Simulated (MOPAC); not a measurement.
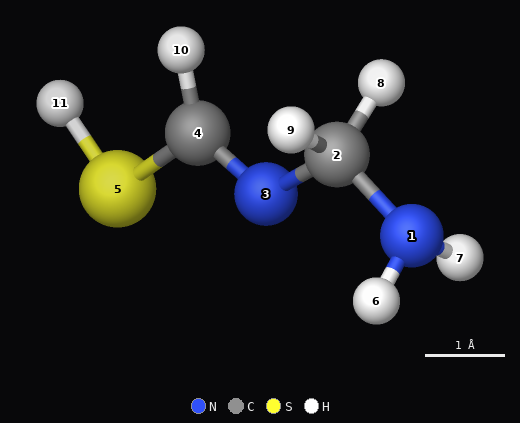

Fig. 1: The input geometry (ball-and-stick view, seen at a tilt; atoms are numbered from 1 in the order of the input). Bond lengths as drawn: C–H 1.10 to 1.12 Å, C–N 1.28 to 1.49 Å, C–S 1.77 Å, H–N 1.02 Å and H–S 1.34 Å.

## Frequency calculation of C$_{2}$H$_{6}$N$_{2}$S (part 1 of 3)

- system: C$_{2}$H$_{6}$N$_{2}$S, SMILES NCN=CS
- method: RM1, RHF (MOPAC 23.2.5)

The geometry was optimised with RM1.

The input (mol.mop):
```
rm1 thermo(298,398,100) force threads=1 aux(precision=6)
C2H6N2S frequencies

N      0.024532 1    -2.077762 1     0.792840 1
C      0.409873 1    -0.672806 1     0.777190 1
N     -0.401437 1     0.076428 1    -0.221074 1
C     -0.174585 1     1.314745 1    -0.430149 1
S     -1.204948 1     2.101792 1    -1.637815 1
H     -0.947579 1    -2.217555 1     1.059623 1
H      0.189321 1    -2.542225 1    -0.097494 1
H      1.507669 1    -0.600317 1     0.560707 1
H      0.275769 1    -0.247408 1     1.805867 1
H      0.576209 1     1.970530 1     0.036705 1
H     -0.666409 1     3.321783 1    -1.560810 1
```

Machine: 1 thread of Arm Neoverse N1, 16 GiB of memory available, shared host.

Launched with:
```bash
mopac mol.mop
```

The program's output:
```
MOPAC v23.2.5
RM1 CALCULATION RESULTS

 *  RM1        - The RM1 Hamiltonian to be used
 *  FORCE      - FORCE CALCULATION SPECIFIED
 *  THREADS=1  - MULTI-THREADING NOT USED
 *  AUX        - OUTPUT AUXILIARY INFORMATION
 *  THERMO     - THERMODYNAMIC QUANTITIES TO BE CALCULATED
rm1 thermo(298,398,100) force threads=1 aux(precision=6)
 C2H6N2S frequencies

   ATOM   CHEMICAL          X               Y               Z
  NUMBER   SYMBOL      (ANGSTROMS)     (ANGSTROMS)     (ANGSTROMS)

     1       N          0.02453200  *  -2.07776200  *   0.79284000  *
     2       C          0.40987300  *  -0.67280600  *   0.77719000  *
     3       N         -0.40143700  *   0.07642800  *  -0.22107400  *
     4       C         -0.17458500  *   1.31474500  *  -0.43014900  *
     5       S         -1.20494800  *   2.10179200  *  -1.63781500  *
     6       H         -0.94757900  *  -2.21755500  *   1.05962300  *
     7       H          0.18932100  *  -2.54222500  *  -0.09749400  *
     8       H          1.50766900  *  -0.60031700  *   0.56070700  *
     9       H          0.27576900  *  -0.24740800  *   1.80586700  *
    10       H          0.57620900  *   1.97053000  *   0.03670500  *
    11       H         -0.66640900  *   3.32178300  *  -1.56081000  *

          CARTESIAN COORDINATES

    NO.       ATOM           X           Y           Z

     1         N          0.0245     -2.0778      0.7928
     2         C          0.4099     -0.6728      0.7772
     3         N         -0.4014      0.0764     -0.2211
     4         C         -0.1746      1.3147     -0.4301
     5         S         -1.2049      2.1018     -1.6378
     6         H         -0.9476     -2.2176      1.0596
     7         H          0.1893     -2.5422     -0.0975
     8         H          1.5077     -0.6003      0.5607
     9         H          0.2758     -0.2474      1.8059
    10         H          0.5762      1.9705      0.0367
    11         H         -0.6664      3.3218     -1.5608

           Empirical Formula: C2 H6 N2 S  =    11 atoms

      MOLECULAR POINT GROUP   :   Cs

      RHF CALCULATION, NO. OF DOUBLY OCCUPIED LEVELS = 15

          HEAT OF FORMATION =      27.873250 KCALS/MOLE

          CARTESIAN COORDINATE DERIVATIVES

   NUMBER  ATOM         X            Y            Z

     1       N     -0.000979    -0.000004    -0.000903
     2       C      0.000979     0.001387    -0.000051
     3       N      0.002617    -0.000310     0.000470
     4       C     -0.003085    -0.000410     0.001065
     5       S     -0.001571     0.000464     0.000806
     6       H      0.000532    -0.001075    -0.001122
     7       H      0.000440     0.000424     0.000566
     8       H      0.000186    -0.000054     0.000687
     9       H     -0.000687     0.000106     0.000907
    10       H     -0.000236    -0.000194    -0.001181
    11       H      0.001804    -0.000334    -0.001245

 DIPOLE           X         Y         Z       TOTAL
 POINT-CHG.     0.748    -0.373    -0.034     0.836
 HYBRID         1.283    -0.715    -0.104     1.472
 SUM            2.030    -1.089    -0.138     2.308

          GRADIENT NORM =   0.00613

          MOLECULAR WEIGHT =   90.14

          ROTATIONAL CONSTANTS IN CM(-1)

          A =    0.66605858   B =    0.04930698   C =    0.04667339

           PRINCIPAL MOMENTS OF INERTIA IN UNITS OF 10**(-40)*GRAM-CM**2

          A =       42.0275   B =      567.7240   C =      599.7583

          ORIENTATION OF MOLECULE IN FORCE CALCULATION

    NO.       ATOM         X         Y         Z

     1          N      -2.3925   -1.6508    0.0284
     2          C      -0.9356   -1.6508    0.0284
     3          N      -0.4170   -0.2554    0.0284
     4          C       0.8394   -0.0398   -0.0316
     5          S       1.3388    1.6602   -0.0215
     6          H      -2.7873   -1.2048    0.8536
     7          H      -2.7873   -1.2123   -0.8007
     8          H      -0.5730   -2.2301   -0.8605
     9          H      -0.5719   -2.2155    0.9262
    10          H       1.6654   -0.7652   -0.0890
    11          H       2.6569    1.4571   -0.0974

    FIRST DERIVATIVES WILL BE USED IN THE CALCULATION OF SECOND DERIVATIVES

          ESTIMATED TIME TO COMPLETE CALCULATION =        0.52 SECONDS

    FOR POINT-GROUP Cs   THERE ARE   2 UNIQUE SYMMETRY FUNCTIONS.

 STEP:   1 TIME =     0.01 SECS, INTEGRAL =      0.01 TIME LEFT: 172799.98
 STEP:   2 TIME =     0.01 SECS, INTEGRAL =      0.02 TIME LEFT: 172799.98
 STEP:   3 TIME =     0.01 SECS, INTEGRAL =      0.02 TIME LEFT: 172799.97
 STEP:   4 TIME =     0.01 SECS, INTEGRAL =      0.03 TIME LEFT: 172799.96
 STEP:   5 TIME =     0.01 SECS, INTEGRAL =      0.04 TIME LEFT: 172799.95
 STEP:   6 TIME =     0.01 SECS, INTEGRAL =      0.05 TIME LEFT: 172799.95
 STEP:   7 TIME =     0.00 SECS, INTEGRAL =      0.05 TIME LEFT: 172799.95
 STEP:   8 TIME =     0.00 SECS, INTEGRAL =      0.05 TIME LEFT: 172799.95
 STEP:   9 TIME =     0.00 SECS, INTEGRAL =      0.05 TIME LEFT: 172799.95
 STEP:  10 TIME =     0.00 SECS, INTEGRAL =      0.05 TIME LEFT: 172799.95
 STEP:  11 TIME =     0.00 SECS, INTEGRAL =      0.05 TIME LEFT: 172799.95
 STEP:  12 TIME =     0.01 SECS, INTEGRAL =      0.05 TIME LEFT: 172799.94
 STEP:  13 TIME =     0.01 SECS, INTEGRAL =      0.06 TIME LEFT: 172799.93
 STEP:  14 TIME =     0.01 SECS, INTEGRAL =      0.07 TIME LEFT: 172799.92
 STEP:  15 TIME =     0.00 SECS, INTEGRAL =      0.07 TIME LEFT: 172799.92
 STEP:  16 TIME =     0.00 SECS, INTEGRAL =      0.07 TIME LEFT: 172799.92
 STEP:  17 TIME =     0.00 SECS, INTEGRAL =      0.07 TIME LEFT: 172799.92
 STEP:  18 TIME =     0.01 SECS, INTEGRAL =      0.08 TIME LEFT: 172799.91
 STEP:  19                       INTEGRAL =      0.08 TIME LEFT: 172799.91
 STEP:  20                       INTEGRAL =      0.08 TIME LEFT: 172799.91
 STEP:  21                       INTEGRAL =      0.08 TIME LEFT: 172799.91
 STEP:  22 TIME =     0.00 SECS, INTEGRAL =      0.08 TIME LEFT: 172799.91
 STEP:  23 TIME =     0.00 SECS, INTEGRAL =      0.08 TIME LEFT: 172799.91
 STEP:  24 TIME =     0.01 SECS, INTEGRAL =      0.09 TIME LEFT: 172799.91
 STEP:  25                       INTEGRAL =      0.09 TIME LEFT: 172799.91
 STEP:  26                       INTEGRAL =      0.09 TIME LEFT: 172799.91
 STEP:  27                       INTEGRAL =      0.09 TIME LEFT: 172799.91
 STEP:  28 TIME =     0.01 SECS, INTEGRAL =      0.09 TIME LEFT: 172799.90
 STEP:  29 TIME =     0.01 SECS, INTEGRAL =      0.10 TIME LEFT: 172799.89
 STEP:  30 TIME =     0.01 SECS, INTEGRAL =      0.11 TIME LEFT: 172799.88
 STEP:  31 TIME =     0.00 SECS, INTEGRAL =      0.11 TIME LEFT: 172799.88
 STEP:  32 TIME =     0.00 SECS, INTEGRAL =      0.11 TIME LEFT: 172799.88
 STEP:  33 TIME =     0.01 SECS, INTEGRAL =      0.12 TIME LEFT: 172799.88

(To convert to Hartree/Bohr^2, multiply by (10^(-21) x N x a0^2)/(4.184 x 627.51) =  0.0642)

           FORCE MATRIX IN MILLIDYNES/ANGSTROM

                  N  1       C  2       N  3       C  4       S  5       H  6
 ------------------------------------------------------------------------------
     N    1  13.155482
     C    2   4.728976  13.310956
     N    3   1.094628   3.612614  15.072963
     C    4   0.150774   1.257218  10.966248  15.804406
     S    5   0.053244   0.143928   1.194382   2.258691   5.353277
     H    6   5.639339   0.681102   0.051736   0.030675   0.007592   6.237491
     H    7   5.639089   0.679258   0.050819   0.031344   0.007831   0.756906
     H    8   0.488404   3.993666   0.514646   0.069958   0.016253   0.082287
     H    9   0.488640   3.999715   0.496942   0.068022   0.017483   0.061986
     H   10   0.013537   0.131944   0.823581   4.366663   0.587430   0.004388
     H   11   0.015639   0.031578   0.103495   0.383733   3.220033   0.001692

                  H  7       H  8       H  9       H 10       H 11
 ------------------------------------------------------------------
     H    7   6.237491
     H    8   0.062043   4.629737
     H    9   0.082268   0.399133   4.629737
     H   10   0.004440   0.021659   0.021432   4.975204
     H   11   0.001695   0.003911   0.004061   0.045374   3.244856

          HEAT OF FORMATION =      27.873250 KCALS/MOLE

          ZERO POINT ENERGY      51.200 KCAL/MOL

           NORMAL COORDINATE ANALYSIS (Total motion = 1 Angstrom)

   Root No.       1         2         3         4         5         6         7         8

                 1 A"      2 A"      1 A'      3 A"      4 A"      2 A'      3 A'      4 A'

                  37.9     149.3     170.8     229.4     367.8     392.8     464.9     819.4

           1   -0.0012   -0.0001    0.0002   -0.0005    0.0009   -0.0748   -0.0501   -0.0573
           2    0.0003    0.0002    0.1028   -0.0002   -0.0001   -0.0200   -0.0619   -0.0390
           3   -0.0543   -0.0034   -0.0002   -0.0204    0.0254    0.0013    0.0010    0.0004
           4    0.0009   -0.0005    0.0024   -0.0009   -0.0005   -0.0659   -0.0483    0.0034
           5   -0.0002    0.0000   -0.0253    0.0002    0.0006   -0.0974    0.0653    0.0030
           6    0.0436   -0.0215    0.0008   -0.0401   -0.0342    0.0018    0.0005    0.0009
           7    0.0020    0.0015    0.0751    0.0012    0.0007    0.0186    0.0609    0.0564
           8   -0.0004   -0.0004   -0.0629   -0.0001    0.0003   -0.1079    0.0276   -0.0230
           9    0.0921    0.0626   -0.0019    0.0645    0.0291   -0.0008   -0.0011   -0.0015
          10   -0.0013    0.0001    0.0671    0.0014    0.0004   -0.0100    0.0753    0.0232
          11    0.0002   -0.0001   -0.0440   -0.0002   -0.0002    0.0162   -0.0380    0.1785
          12   -0.0611   -0.0036   -0.0002    0.0771    0.0091    0.0013   -0.0024    0.0012
          13    0.0000   -0.0007   -0.0609   -0.0003   -0.0004    0.0593   -0.0079   -0.0117
          14   -0.0000    0.0001   -0.0003    0.0001   -0.0003    0.0898    0.0054   -0.0505
          15    0.0017   -0.0288    0.0006   -0.0256   -0.0006   -0.0016    0.0007   -0.0004
          16   -0.0585    0.0098    0.0414    0.0086    0.0377   -0.0534   -0.1086    0.0274
          17   -0.0148   -0.0321    0.1360   -0.0902    0.3266    0.0047   -0.1202    0.1206
          18   -0.0725    0.0184    0.0001    0.0316   -0.1299   -0.0025    0.0027   -0.0264
          19    0.0553   -0.0089    0.0431   -0.0075   -0.0431   -0.0524   -0.1096    0.0304
          20    0.0156    0.0325    0.1360    0.0894   -0.3258   -0.0053   -0.1173    0.1182
          21   -0.0748    0.0190   -0.0029    0.0326   -0.1308   -0.0016    0.0034    0.0226
          22    0.0560   -0.0111   -0.0386   -0.0174   -0.0082   -0.1013   -0.0460   -0.0181
          23   -0.0133    0.0496   -0.0508    0.0938    0.0320   -0.1112    0.0696   -0.0043
          24    0.0730   -0.0572    0.0019   -0.1070   -0.0562   -0.0006   -0.0042    0.0003
          25   -0.0528    0.0083   -0.0402    0.0128    0.0065   -0.1030   -0.0447   -0.0197
          26    0.0126   -0.0494   -0.0493   -0.0928   -0.0306   -0.1095    0.0680   -0.0026
          27    0.0755   -0.0580    0.0028   -0.1084   -0.0568    0.0077    0.0037    0.0042
          28   -0.0050   -0.0017    0.1019    0.0019   -0.0006    0.0577    0.0819    0.0640
          29    0.0009    0.0004   -0.0002   -0.0004   -0.0003    0.0933   -0.0247    0.2027
          30   -0.2309   -0.0892    0.0016    0.1027   -0.0282    0.0016   -0.0037    0.0023
          31   -0.0031    0.0121   -0.0448   -0.0040   -0.0011    0.0490    0.0057   -0.0154
          32    0.0006   -0.0021    0.1094    0.0004    0.0004    0.0162    0.1048   -0.1304
          33   -0.1417    0.5605   -0.0000   -0.1915   -0.0359   -0.0001   -0.0003    0.0010

   Root No.       9        10        11        12        13        14        15        16

                 5 A'      5 A"      6 A'      6 A"      7 A"      7 A'      8 A'      9 A'

                 824.9     889.1     955.9     974.2    1062.6    1076.7    1174.1    1222.7

           1   -0.0438   -0.0001   -0.0014   -0.0000    0.0001   -0.0048   -0.0708    0.0184
           2   -0.0540    0.0001    0.0099    0.0000   -0.0001    0.0086    0.0268   -0.0005
           3    0.0008   -0.0019   -0.0000   -0.0012   -0.0000    0.0004    0.0008    0.0002
           4    0.0186    0.0011   -0.0100   -0.0008   -0.0004   -0.0216    0.0419   -0.0366
           5   -0.0016   -0.0002   -0.0490    0.0001    0.0000   -0.1074   -0.0354   -0.0248
           6   -0.0006    0.0519    0.0007   -0.0339   -0.0216   -0.0003   -0.0006    0.0004
           7   -0.0113   -0.0001   -0.0191    0.0007    0.0006    0.0145   -0.0015   -0.0191
           8    0.0270    0.0000    0.0288   -0.0001   -0.0001    0.1124    0.0031    0.0318
           9    0.0004   -0.0020    0.0005    0.0335    0.0266    0.0002   -0.0001    0.0007
          10    0.0088   -0.0011   -0.0011   -0.0012   -0.0003    0.0526    0.0074   -0.0119
          11   -0.0393    0.0001    0.0358    0.0003    0.0001    0.0105   -0.0052   -0.0389
          12   -0.0005   -0.0478    0.0007   -0.0570   -0.0152   -0.0015    0.0006   -0.0004
          13    0.0022    0.0001    0.0119    0.0001   -0.0000   -0.0089   -0.0003    0.0012
          14    0.0101   -0.0000   -0.0274   -0.0000    0.0000    0.0041    0.0011   -0.0062
          15    0.0001    0.0032   -0.0008    0.0027    0.0005    0.0004   -0.0001   -0.0000
          16    0.1512   -0.0967   -0.0162    0.1094   -0.0769   -0.0069   -0.0861    0.0466
          17    0.2678    0.0052   -0.0316    0.0079   -0.0126   -0.0387   -0.0573    0.0135
          18   -0.0437   -0.0528    0.0084    0.0494   -0.0328    0.0144    0.0229    0.0061
          19    0.1527    0.0943   -0.0158   -0.1071    0.0754   -0.0082   -0.0858    0.0456
          20    0.2680   -0.0047   -0.0328   -0.0084    0.0126   -0.0377   -0.0586    0.0144
          21    0.0398   -0.0570   -0.0093    0.0540   -0.0360   -0.0130   -0.0228   -0.0060
          22    0.0369   -0.0748   -0.0141    0.1357   -0.2546   -0.0618    0.2971    0.0324
          23   -0.0008    0.1825   -0.0502   -0.0516   -0.2018   -0.1480    0.0819    0.0611
          24    0.0090   -0.1044    0.0035    0.0599    0.0087    0.0193    0.0278   -0.0241
          25    0.0368    0.0702   -0.0150   -0.1331    0.2549   -0.0622    0.2940    0.0344
          26   -0.0011   -0.1815   -0.0490    0.0510    0.2016   -0.1491    0.0838    0.0600
          27   -0.0114   -0.1091   -0.0008    0.0662   -0.0007   -0.0195   -0.0372    0.0216
          28   -0.0157    0.0046   -0.0059    0.0069    0.0025   -0.0430    0.0113    0.3866
          29   -0.0613   -0.0010    0.0312   -0.0012   -0.0004   -0.0947   -0.0019    0.4144
          30   -0.0004    0.2133    0.0013    0.3139    0.1148   -0.0007    0.0020   -0.0081
          31    0.0088    0.0003    0.1043    0.0001   -0.0001   -0.0378   -0.0028    0.0028
          32    0.0700    0.0001    0.6217    0.0002    0.0001   -0.1892   -0.0142   -0.0437
          33   -0.0001    0.0130    0.0006    0.0030   -0.0022   -0.0004    0.0013   -0.0011

   Root No.      17        18        19        20        21        22        23        24

                10 A'      8 A"     11 A'     12 A'     13 A'     14 A'      9 A"     15 A'

                1249.1    1272.5    1305.9    1655.8    1784.5    2356.8    2851.8    2887.9
```

The MOPAC run behind this (11 atoms in its input) needed 0.24 s on one thread of Arm Neoverse N1. The machine was shared, so the time is rough.
